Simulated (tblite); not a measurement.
**C3H5F3: frequency calculation**

- system: C3H5F3 (1,2,3-trifluoropropane), SMILES FCC(F)CF
- method: GFN2-xTB harmonic vibrations, gas phase (tblite 0.8.0)

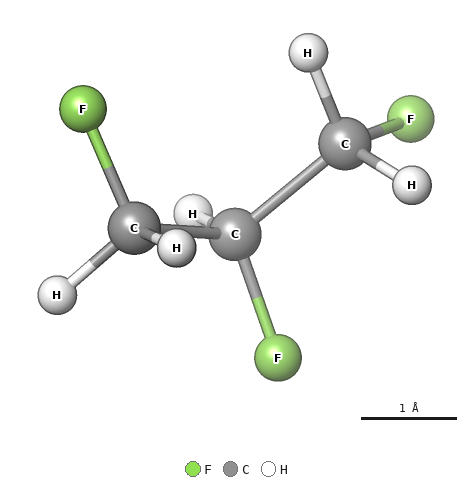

The input geometry (ball-and-stick view, seen at a tilt). Bond lengths as drawn: C–C 1.53 Å, C–F 1.37 to 1.38 Å and C–H 1.09 to 1.10 Å.

The input:
```
{"job": {"kind": "ir", "xc": "GFN2-xTB", "basis": "xTB"}, "charge": 0, "multiplicity": 1}
F      1.383524    -1.462478     0.097915
C      1.258355    -0.122946     0.337476
C      0.055444     0.431052    -0.429857
F      0.024361     1.788864    -0.206010
C     -1.250482    -0.210543     0.031355
F     -2.225050    -0.055389    -0.915487
H      1.125728     0.010527     1.416098
H      2.180194     0.363692     0.005347
H      0.177599     0.288909    -1.510891
H     -1.611254     0.260179     0.951302
H     -1.107571    -1.286527     0.170824
```

The first line tells a small driver script what to run in tblite; the rest is the geometry in Å.

Run as:
```bash
OMP_NUM_THREADS=1 python <driver script> task.json out
```

What the program printed:
```
mode    cm-1     km/mol
  1      76.4      5.93
  2      93.1     18.26
  3     214.3      7.87
  4     257.8      5.89
  5     397.1     10.24
  6     465.8      3.04
  7     491.3     29.24
  8     859.3     10.56
  9     909.9     17.34
 10    1048.6     48.31
 11    1065.9     83.88
 12    1075.4     75.19
 13    1084.7      4.09
 14    1103.2      8.84
 15    1178.8      3.23
 16    1213.3     15.39
 17    1251.1      2.70
 18    1276.5     16.04
 19    1321.6      1.90
 20    1334.9      2.21
 21    1412.9      3.33
 22    1440.6      3.14
 23    2932.9      2.43
 24    2957.6      7.62
 25    2964.2     16.34
 26    2967.2     27.03
 27    2967.9     13.39
ZPE 205.531  H(298)-E 225.115  G(298)-E 124.827 kJ/mol  S 336.37 J/(mol K)
```

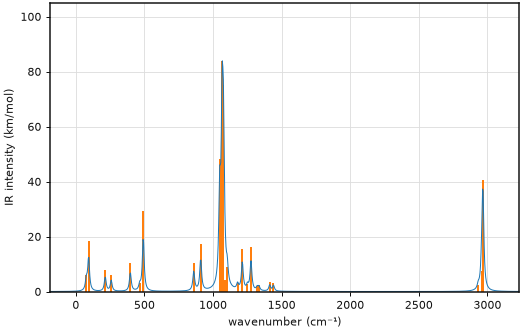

Harmonic infrared spectrum, unscaled: sticks (degenerate modes added up, dark ones marked on the axis) with a Lorentzian envelope of 16 cm⁻¹ full width, scaled to the tallest stick. 27 modes from 76 to 2968 cm⁻¹, none imaginary. The strongest line is at 1066 cm⁻¹ (84 km/mol).

Summary:

- outcome: converged
- total energy: −630.3394 eV
- zero-point energy: 49.1230 kcal/mol
- hardware: 1 CPU thread, shared host
- peak memory: 0.19 GiB

The GFN2-xTB harmonic vibrations run behind this (11 atoms in its input) took 0.39 s of wall time on one thread of Arm Neoverse N1. The machine was shared with other jobs, which can slow a run.
